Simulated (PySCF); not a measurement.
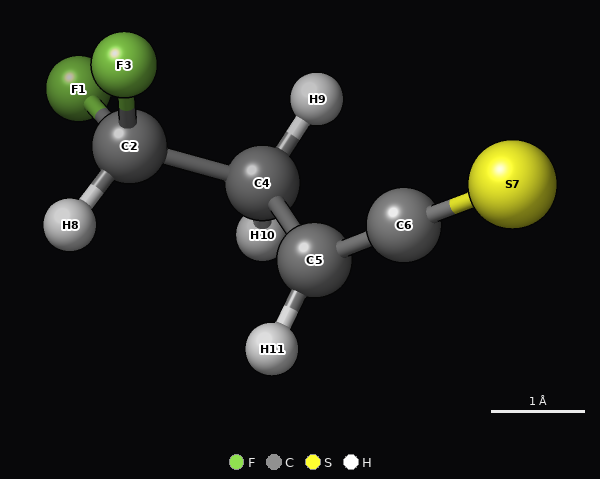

*The structure (ball-and-stick view, seen at a tilt; atoms are numbered from 1 in the order of the input).*

Bond lengths as drawn: C–C 1.30 to 1.53 Å, C–F 1.35 to 1.36 Å, C–H 1.08 to 1.10 Å and C–S 1.55 Å.

**Run report: C4H4F2S, NMR shielding calculation**

C4H4F2S, SMILES FC(F)CC=C=S, computed with GIAO PBE0/pcSseg-1 NMR shielding, non-relativistic, gas phase (PySCF 2.14.0).

The geometry comes from this level: GFN2-xTB, NEB image 8 of 0 to 8. It belongs to a series of runs on one base structure; here: NEB image 8 of 0 to 8. Figures and captions count atoms from 1; the log counts them from 0 in places.

## Input
```
{"job": {"kind": "nmr", "xc": "PBE0", "basis": "pcSseg-1", "pop": false}, "charge": 0, "multiplicity": 1}
F     -2.204700     1.072800    -0.900200
C     -1.244100     0.696300    -0.020300
F     -0.649700     1.836100     0.402300
C     -0.237300    -0.227900    -0.697800
C      0.734600    -0.784000     0.306000
C      2.004600    -0.506600     0.320900
S      3.527600    -0.198700     0.320900
H     -1.745700     0.239900     0.848000
H      0.289700     0.340300    -1.465600
H     -0.797700    -1.036700    -1.173400
H      0.328100    -1.429000     1.073100
```

The first line tells a small driver script what to run in PySCF; the rest is the geometry in Å.

Hardware: 1 CPU thread, shared host.

Launch command:
```bash
OMP_NUM_THREADS=1 python <driver script> task.json out
```

## What the program printed
```
coarse grid: 10624 points
cycle   1  E = -751.9631452694  dE =  1.015e+00  |g| = 6.732e-01  |ddm| = 3.173e+00
cycle   2  E = -751.8986113689  dE =  6.453e-02  |g| = 9.572e-01  |ddm| = 9.277e-01
cycle   3  E = -752.0403601692  dE = -1.417e-01  |g| = 5.821e-02  |ddm| = 5.412e-01
cycle   4  E = -752.0405291084  dE = -1.689e-04  |g| = 4.765e-02  |ddm| = 8.757e-02
cycle   5  E = -752.0411159167  dE = -5.868e-04  |g| = 1.489e-02  |ddm| = 5.699e-02
cycle   6  E = -752.0411790094  dE = -6.309e-05  |g| = 2.785e-03  |ddm| = 1.741e-02
cycle   7  E = -752.0411806572  dE = -1.648e-06  |g| = 6.718e-04  |ddm| = 2.654e-03
final grid: 101280 points
cycle   8  E = -752.0982724098  dE = -2.174e-05  |g| = 9.592e-03  |ddm| = 2.671e-02
cycle   9  E = -752.0982029261  dE =  6.948e-05  |g| = 1.836e-02  |ddm| = 2.427e-02
cycle  10  E = -752.0982945240  dE = -9.160e-05  |g| = 1.997e-03  |ddm| = 1.831e-02
cycle  11  E = -752.0982956177  dE = -1.094e-06  |g| = 3.669e-04  |ddm| = 2.052e-03
cycle  12  E = -752.0982956367  dE = -1.893e-08  |g| = 1.413e-04  |ddm| = 3.514e-04
cycle  13  E = -752.0982956400  dE = -3.346e-09  |g| = 4.694e-05  |ddm| = 1.244e-04
cycle  14  E = -752.0982956405  dE = -4.732e-10  |g| = 1.671e-05  |ddm| = 4.464e-05
```

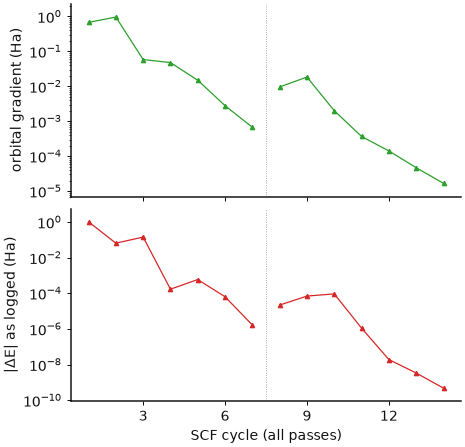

*Convergence of the self-consistent field: orbital gradient and size of the energy change against the SCF cycle. The dotted line marks the change from a coarse to the final integration grid.*

The first 7 cycles use a coarse grid, the final grid takes over at cycle 8, and the field converges after 14 cycles in all.

```
converged SCF energy = -752.0982956405

GIAO shielding tensors (ppm)
atom      isotropic    diamagn.    paramagn.     s11        s22        s33       span
  0 F      301.329     470.406    -169.077    201.996    333.083    368.907    166.912
  1 C       63.193     240.533    -177.339     45.324     68.089     76.167     30.843
  2 F      303.295     473.735    -170.440    212.725    330.545    366.615    153.890
  3 C      152.009     247.973     -95.964    134.242    149.058    172.726     38.485
  4 C      123.226     259.217    -135.991     32.319    150.716    186.645    154.326
  5 C      -82.004     263.878    -345.882   -194.712    -62.554     11.254    205.966
  6 S      132.828    1056.715    -923.887   -262.760     60.629    600.615    863.375
  7 H       25.918      28.548      -2.630     23.433     25.416     28.906      5.474
  8 H       28.990      30.005      -1.015     25.769     28.411     32.789      7.020
  9 H       29.231      29.455      -0.224     23.640     28.854     35.199     11.559
 10 H       26.998      29.795      -2.797     23.896     26.902     30.196      6.300
```

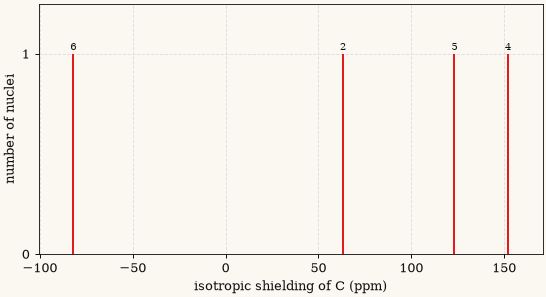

*Isotropic shieldings of the carbon nuclei in this fixed geometry, labelled by atom number; shielding grows to the right, so chemical shift grows to the left.*

The least shielded is C6 (−82.0 ppm), the most shielded C4 (152.0 ppm).

## Results in brief

| quantity | value |
| --- | --- |
| outcome | converged |
| total energy | −752.098296 hartree |
| HOMO | −6.69 eV |
| LUMO | −2.40 eV |
| dipole moment | 2.14 D |
| isotropic shielding, F | 301.3 to 303.3 ppm |
| isotropic shielding, C | −82.0 to 152.0 ppm |
| isotropic shielding, S | 132.8 ppm |
| isotropic shielding, H | 25.9 to 29.2 ppm |
| wall time | 38 s |
| peak memory | 0.73 GiB |

Hardware: one thread of Intel Xeon at 2.5 GHz. The machine was shared with other jobs.
